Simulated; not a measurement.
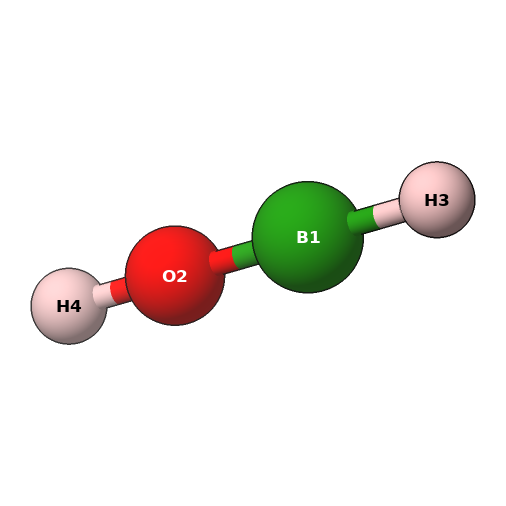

Atoms carry their numbers in the input. Charge +1, singlet. The computed structure is the end point of a PBE-D4/def2-SVP optimisation. No frequency run is at hand to confirm it as a minimum.

Which atoms are bonded, and how long are the bonds?

| bond | length (Å) |
| --- | --- |
| B1–O2 | 1.228 |
| B1–H3 | 1.195 |
| O2–H4 | 0.980 |

Cost: the run behind this (4 atoms in its input) needed 4.2 s of wall time on 2 threads of Arm Neoverse V1. The host was shared with other jobs. The program was a development build.
